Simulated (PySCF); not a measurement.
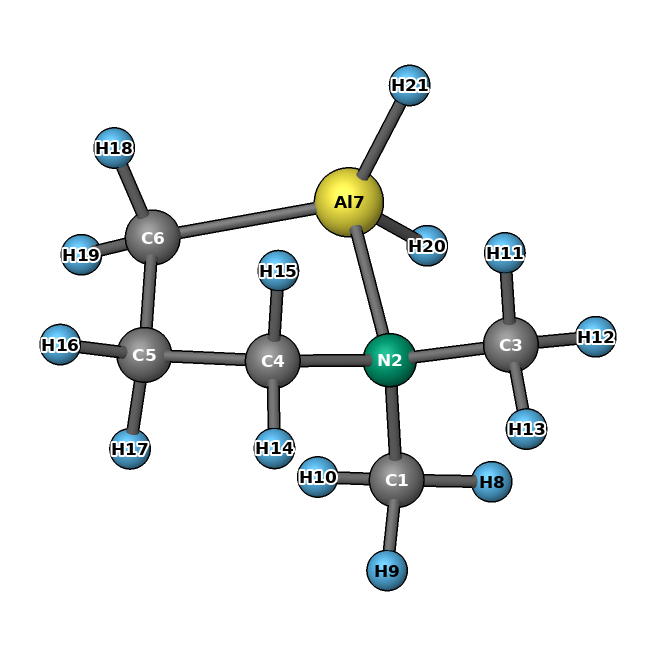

The questions are on isotropic NMR shieldings of the H atoms. The computed structure is the end point of a GFN2-xTB optimisation. No frequency run is at hand to confirm it as a minimum. Properties computed with GIAO PBE0/pcSseg-1 NMR shielding, non-relativistic, gas phase (PySCF 2.14.0).

> Which H atom is the most shielded (lowest chemical shift)?

H19 (31.20 ppm).

> Which H atom is the least shielded (highest chemical shift)?

H20 (27.65 ppm).

> How wide is the range of H shifts?

3.55 ppm.

Give the isotropic NMR shieldings of the H atoms atom by atom.

```
atom  σ (ppm)
  H8    29.23
  H9    30.08
 H10    28.73
 H11    28.90
 H12    28.91
 H13    29.44
 H14    29.47
 H15    28.99
 H16    29.55
 H17    30.01
 H18    30.99
 H19    31.20
 H20    27.65
 H21    27.66
```

The geometry is semi-empirical. Around Al such bond lengths and angles can be off by a tenth of an ångström or more and by several degrees, and values that hang on the shape move with them.

The PBE0/pcSseg-1 NMR shielding run behind this (21 atoms in its input) needed 30 s of wall time on one thread (processor not recorded).
